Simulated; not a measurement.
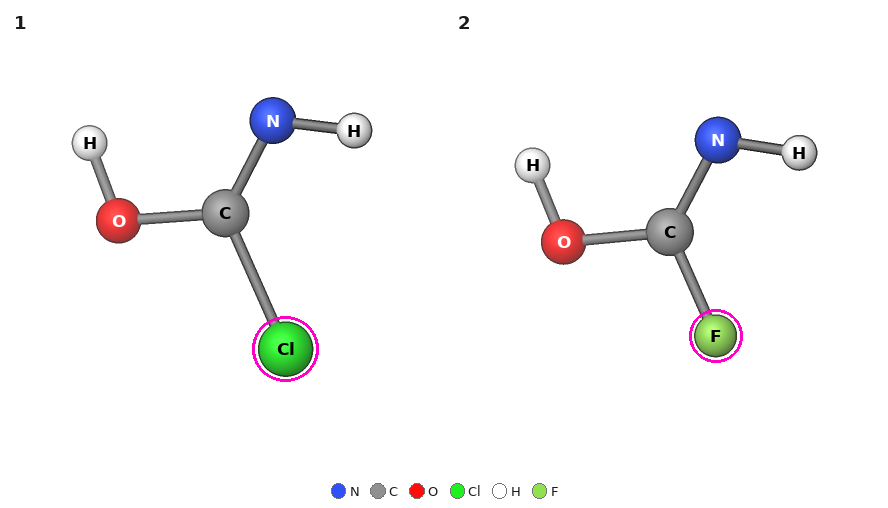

2 molecules with one skeleton, seen from the same side and at one scale; the atom that differs is circled. Each species is neutral and a spin singlet. Computed geometries: PBE0-D4/def2-TZVP optimisations, one conformation each. Properties computed with an electronic-structure code.

One atom differs, called X below: Cl in panel 1, F in panel 2. Their formulas are CH2ClNO (`[H]/N=C(/O)Cl`), CH2FNO (`[H]/N=C(/O)F`).

> In which is the vertical ionisation energy higher (r2SCAN-D4/def2-TZVPP)?

In panel 2 (X = F).

> In which is the dipole moment larger (PBE0-D4/def2-TZVP)?

In panel 2 (X = F).

Give the values. With PBE0-D4/def2-TZVP: length of X–C (Å), angle O–C–X (°), dipole moment (D), harmonic zero-point energy (kJ/mol). With ωB97M-V/def2-QZVPP: HOMO energy (Kohn–Sham orbital) (eV), HOMO–LUMO gap (eV). With r2SCAN-D4/def2-TZVPP: vertical ionisation energy (eV).

```csv
quantity,1 (Cl),2 (F),2 − 1
length of X–C (Å),1.737,1.325,−0.412
angle O–C–X (°),109.8,108.5,−1.3
HOMO energy (Kohn–Sham orbital) (eV),−10.81,−10.96,−0.15
HOMO–LUMO gap (eV),12.50,12.62,+0.12
dipole moment (D),0.48,0.55,+0.07
harmonic zero-point energy (kJ/mol),98.1,102.7,+4.6
vertical ionisation energy (eV),10.66,11.05,+0.39
```

Run times: 10 timed runs behind this (inputs of 6 atoms) took 2.3 to 58 s of wall time each (median 13 s), on 2 threads of Arm Neoverse V1 or Arm Neoverse V2. For example: r2SCAN-D4/def2-TZVPP single point (2 runs), 2.3 to 3.7 s each; PBE0-D4/def2-TZVP vibrational analysis (2 runs), 36 to 58 s each. This isn't a like-for-like benchmark. The hosts were shared, so the times are rough. The program was a development build.
